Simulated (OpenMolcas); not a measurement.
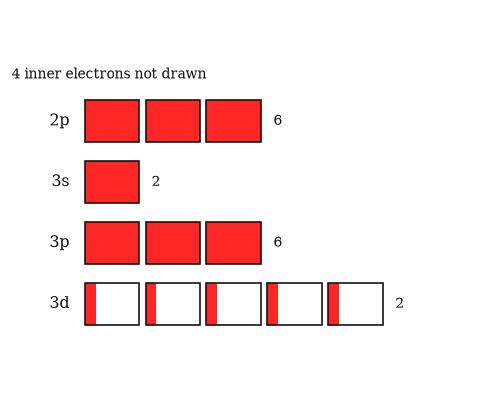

The outer shells of the leading configuration of the lowest level: a box for each of the 2l + 1 orbitals, shaded by the share of the shell that is filled, with the electron count at the right.

**Multiconfigurational calculation, with input and output: Ti²⁺ complex**

System: Ti²⁺ with 6 ligands (Cl; octahedron, 2.513 Å), embedded in NaCl by model potentials and point charges, whose field is part of the energies.
Method: state-averaged SS-CASPT2, IPEA shift 0.25, imaginary shift 0.1 hartree, closed shells 3s 3p of the metal and the valence shells of the ligands correlated, active space 2 electrons in the shell 3d, basis ANO-RCC-VDZP on the metal and ANO-RCC-VDZP on the ligands, DKH2 scalar Hamiltonian, spin-orbit coupling by RASSI with atomic mean-field integrals (OpenMolcas).

**Input file**
```
&GATEWAY
Basis set
Ti.ANO-RCC-VDZP.
Ti1 0.0 0.0 0.0 Angstrom
End of basis
Basis set
Cl.ANO-RCC-VDZP.
L1 2.513000 0.000000 0.000000 Angstrom
L2 0.000000 2.513000 0.000000 Angstrom
L3 0.000000 0.000000 2.513000 Angstrom
End of basis
Basis set
Na.EMB-AIMP.Barandiaran.6s3p.1s1p.ECP.NaCl.
PseudoCharge
* 3 symmetry-unique lattice sites within 7.6 angstrom
End of basis
Basis set
Na.EMB-AIMP.Barandiaran.0s.0s.ECP.NaCl.
PseudoCharge
* 18 symmetry-unique lattice sites within 7.6 angstrom
End of basis
Basis set
Cl.EMB-AIMP.Barandiaran.0s.0s.ECP.NaCl.
PseudoCharge
* 16 symmetry-unique lattice sites within 7.6 angstrom
End of basis
Symmetry
XYZ
AngMom=0.0 0.0 0.0
AMFI
RICD
XField
1058 Angstrom 0
* Evjen-weighted lattice charges
&SEWARD
&RASSCF
FileOrb=start.orb
Symmetry=1
Spin=3
nActEl=2 0 0
Inactive=30 33
Ras2=5 0
CIRoot=10 10 1
SDav=10
CIMx=300
Iter=150 100
PrWF=0.3
OrbListing=Nothing
MaxOrb=0
LevShft=1.0
>>> COPY $Project.JobIph JOB001
&RASSCF
FileOrb=start.orb
Symmetry=1
Spin=1
nActEl=2 0 0
Inactive=30 33
Ras2=5 0
CIRoot=15 15 1
SDav=15
CIMx=300
Iter=150 100
PrWF=0.3
OrbListing=Nothing
MaxOrb=0
LevShft=1.0
>>> COPY $Project.JobIph JOB002
&RASSI
NrOfJobIphs=2 10 15
1 2 3 4 5 6 7 8 9 10
1 2 3 4 5 6 7 8 9 10 11 12 13 14 15
IphNames
JOB001
JOB002
EJob
SpinOrbit
DIPRint=1.0
SOCoupling=1000.0
Subsets=2
Property=9
'ANGMOM' 1 'ANGMOM' 2 'ANGMOM' 3 'MLTPL  1' 1 'MLTPL  1' 2 'MLTPL  1' 3
'AMFI' 1 'AMFI' 2 'AMFI' 3
SOProperty=3
'ANGMOM' 1 'ANGMOM' 2 'ANGMOM' 3
>>> COPY JOB001 $Project.JobIph
&CASPT2
Multistate=10 1 2 3 4 5 6 7 8 9 10
NoMult
Frozen=17 18
IPEA=0.25
Imaginary=0.1
MaxIter=60
WThr=0.0 0.3 0.05
PrWF=0.5
NoMix
>>> COPY JOB002 $Project.JobIph
&CASPT2
Multistate=15 1 2 3 4 5 6 7 8 9 10 11 12 13 14 15
NoMult
Frozen=17 18
IPEA=0.25
Imaginary=0.1
MaxIter=60
WThr=0.0 0.3 0.05
PrWF=0.5
NoMix
```

The file start.orb holds starting orbitals from an earlier step. A driver script formed the levels outside the program, from RASSI's spin-orbit matrix and the CASPT2 energies (for multi-state variants, the effective Hamiltonian), averaged over the components of each term or state. The log and the time are those of the CASPT2 step.

Command:
```bash
OMP_NUM_THREADS=1 MOLCAS_MEM=2457 MOLCAS_PROJECT=a pymolcas a.inp > a.log  # once for each step of the input, in one work folder
```

**The program's output (extracts)**
```
--- CASPT2 ---
Orbital specifications:
      -----------------------

      Symmetry species                           1   2
                                                ag  au
      Frozen orbitals                           17  18
      Inactive orbitals                         13  15
      Active orbitals                            5   0
      Secondary orbitals                        46  52
      Deleted orbitals                           0   0
      Number of basis functions                 81  85
Type of calculation                        SS-CASPT2
      Fock operator                              state-specific
      IPEA shift                                 0.25
      Real shift                                 0.00
      Imaginary shift                            0.10
      The input orbitals will be transformed to quasi-canonical
Reference energy:       -3620.8134284336
      E2 (Non-variational):      -1.1959674289
      Shift correction:          -0.0018416158
      E2 (Variational):          -1.1978090446
      Total energy:           -3622.0112374783
      Residual norm:              0.0000000967
      Reference weight:           0.69134
      Contributions to the CASPT2 correlation energy
      Active & Virtual Only:         -0.0064281042
      One Inactive Excited:          -0.1032503908
      Two Inactive Excited:          -1.0862889338
Reference energy:       -3620.8134284336
      E2 (Non-variational):      -1.1959944941
      Shift correction:          -0.0018418305
      E2 (Variational):          -1.1978363246
      Total energy:           -3622.0112647582
      Residual norm:              0.0000000970
      Reference weight:           0.69133
      Contributions to the CASPT2 correlation energy
      Active & Virtual Only:         -0.0064279662
      One Inactive Excited:          -0.1032778389
      Two Inactive Excited:          -1.0862886891
::    CASPT2 Root  1     Total energy:  -3622.01123748
::    CASPT2 Root  2     Total energy:  -3622.01126476
::    CASPT2 Root  3     Total energy:  -3622.01125523
::    CASPT2 Root  4     Total energy:  -3621.96745818
::    CASPT2 Root  5     Total energy:  -3621.96777669
::    CASPT2 Root  6     Total energy:  -3621.96745698
::    CASPT2 Root  7     Total energy:  -3621.91979537
::    CASPT2 Root  8     Total energy:  -3621.93003935
::    CASPT2 Root  9     Total energy:  -3621.93005519
::    CASPT2 Root 10     Total energy:  -3621.93004128
--- CASPT2 ---
Orbital specifications:
      -----------------------

      Symmetry species                           1   2
                                                ag  au
      Frozen orbitals                           17  18
      Inactive orbitals                         13  15
      Active orbitals                            5   0
      Secondary orbitals                        46  52
      Deleted orbitals                           0   0
      Number of basis functions                 81  85
Type of calculation                        SS-CASPT2
      Fock operator                              state-specific
      IPEA shift                                 0.25
      Real shift                                 0.00
      Imaginary shift                            0.10
      The input orbitals will be transformed to quasi-canonical
Reference energy:       -3620.7625897368
      E2 (Non-variational):      -1.2084089663
      Shift correction:          -0.0018879032
      E2 (Variational):          -1.2102968695
      Total energy:           -3621.9728866062
      Residual norm:              0.0000004926
      Reference weight:           0.68837
      Contributions to the CASPT2 correlation energy
      Active & Virtual Only:         -0.0119759078
      One Inactive Excited:          -0.1054400144
      Two Inactive Excited:          -1.0909930440
Reference energy:       -3620.7625897367
      E2 (Non-variational):      -1.2081400340
      Shift correction:          -0.0018870262
      E2 (Variational):          -1.2100270603
      Total energy:           -3621.9726167970
      Residual norm:              0.0000004849
      Reference weight:           0.68846
      Contributions to the CASPT2 correlation energy
      Active & Virtual Only:         -0.0119848038
      One Inactive Excited:          -0.1051618829
      Two Inactive Excited:          -1.0909933473
::    CASPT2 Root  1     Total energy:  -3621.97288661
::    CASPT2 Root  2     Total energy:  -3621.97261680
::    CASPT2 Root  3     Total energy:  -3621.97264039
::    CASPT2 Root  4     Total energy:  -3621.96950656
::    CASPT2 Root  5     Total energy:  -3621.96949912
::    CASPT2 Root  6     Total energy:  -3621.92105682
::    CASPT2 Root  7     Total energy:  -3621.92105729
::    CASPT2 Root  8     Total energy:  -3621.92104471
::    CASPT2 Root  9     Total energy:  -3621.93081930
::    CASPT2 Root 10     Total energy:  -3621.90941249
::    CASPT2 Root 11     Total energy:  -3621.90947385
::    CASPT2 Root 12     Total energy:  -3621.90939430
::    CASPT2 Root 13     Total energy:  -3621.87271309
::    CASPT2 Root 14     Total energy:  -3621.87270327
::    CASPT2 Root 15     Total energy:  -3621.81860412
```

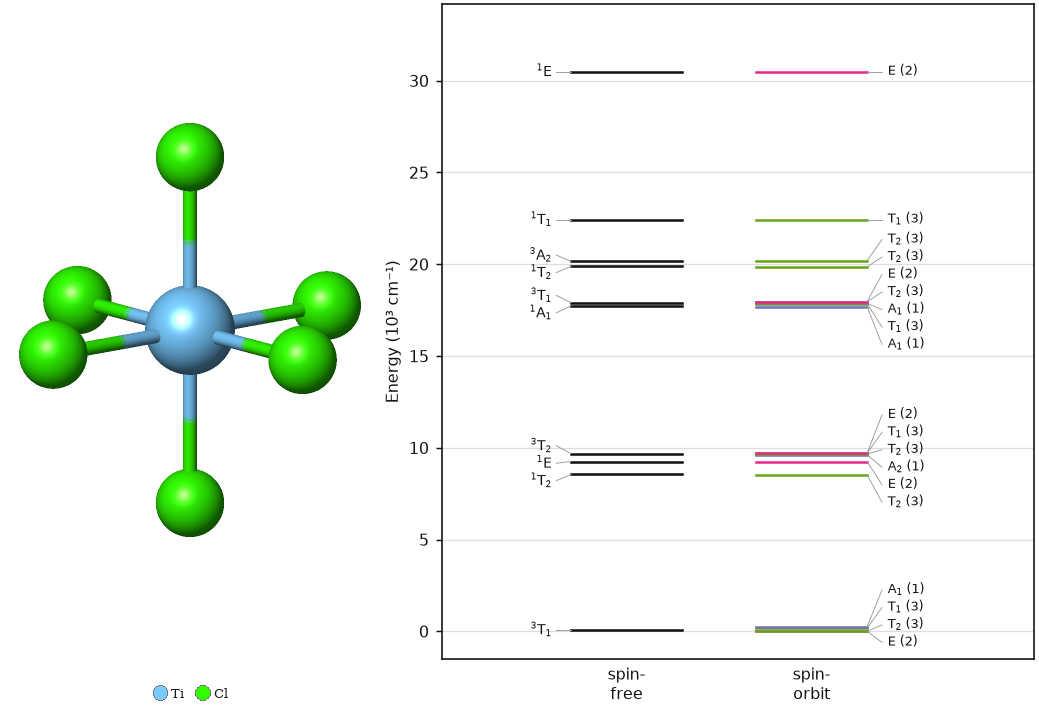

Ti²⁺ (3d²) as a dopant in NaCl, a cluster with its 6 nearest Cl⁻ at 2.513 Å (octahedron) embedded in model potentials and point charges; the geometry was set, not optimised, and its levels. Labels give the representation in O, Td, D4 or D3 as the site allows (double group for half-integer spin) where it could be assigned and, in brackets, the degeneracy; spin-free states, where drawn, share the zero of the spin-orbit levels. The ground level is E, doubly degenerate, 100 % from states of spin multiplicity 3. Its principal g values are all close to zero. The next level lies at 2.5 cm⁻¹ (T₂). The lowest spin-free state is ³T₁; of the same spin there follow at 9,590 cm⁻¹ (³T₂), 17,800 cm⁻¹ (³T₁) and 20,100 cm⁻¹ (³A₂) above it.

**Summary**

| quantity | value |
| --- | --- |
| outcome | converged |
| energy of the lowest spin-free term | −3622.01125 hartree |
| energy of the lowest spin-orbit level | −3622.01165 hartree |
| CASPT2 correlation energy | −1.1978 hartree |
| largest spread among components of a term | 70.2 cm⁻¹ |
| lowest reference weight | 0.683 |
| hardware | 1 thread of Arm Neoverse V1, 24 GiB of memory available, shared host |
| wall time | 1.7 min |
| peak memory | 0.18 GiB |

**Notes**

The components of ³T2, which symmetry makes degenerate, are split by 70 cm⁻¹ in CASPT2, and those of 1 more by over 50 cm⁻¹. This is an artefact; the levels of such states rest on averages and are uncertain by about as much. Caveats: the geometry is set by hand, with no relaxation.
